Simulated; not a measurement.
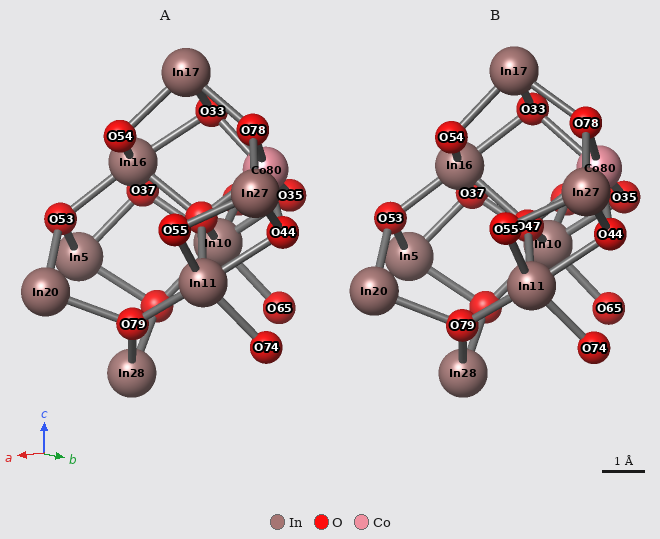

Two geometries of a defect cell of composition In₃₁O₄₈Co, drawn at one scale. One is the start of a relaxation, the other its converged end. Style: ball-and-stick. Shown: the atoms within 4.2 Å of the atom that moves most (axes of the cell of the calculation (origin shifted)), from a free direction.

These are results of DFT, PBEsol, PAW, plane waves, not measurements. Set-up: plane-wave cutoff 420 eV; k-point mesh 1 × 1 × 1; mesh shifted by (0.25, 0.25, 0.25); no spin polarisation; atoms relaxed in a fixed cell; force threshold 0.03 eV/Å; at most 80 steps.

Q: Which of the two is the end point?

A: Structure A is the relaxed one. The atoms of the start lie slightly off their symmetric places, so part of the fall in energy undoes that. The energy falls by 1.743 eV per cell of the calculation in 4 geometry steps. Largest force component: 1.4 eV/Å at the start, 0.023 eV/Å at the end. An O atom moves most: 0.25 Å along [0 2 3]. By element the largest moves are O 0.25 Å, In 0.12 Å, Co 0.10 Å. The cell doesn't change. Among the contacts that change: Co–O 2.251 → 1.960 Å, Co–O 2.205 → 1.963 Å, Co–O 2.210 → 2.022 Å, Co–O 2.173 → 2.016 Å. Bond angles that change, for instance: O–In–O 78.8° → 71.0°, In–O–In 124.5° → 117.2°, O–In–O 99.3° → 104.9°.

Limits of the set-up: an element that often carries a moment was run without spin polarisation.

Run time: the PBEsol relaxation behind this (80 atoms in its input) took 4.6 s (wall time) on one NVIDIA GB200 GPU, with 8 threads of Arm Neoverse V2. Command: `dft run in.yaml --threads 8 --pin off --max-ram 118750MiB --runs-dir r --events-out ev --progress --plain --backend cuda --devices 0, --max-vram 170GiB`. The host was shared with other jobs. The program was a development build.
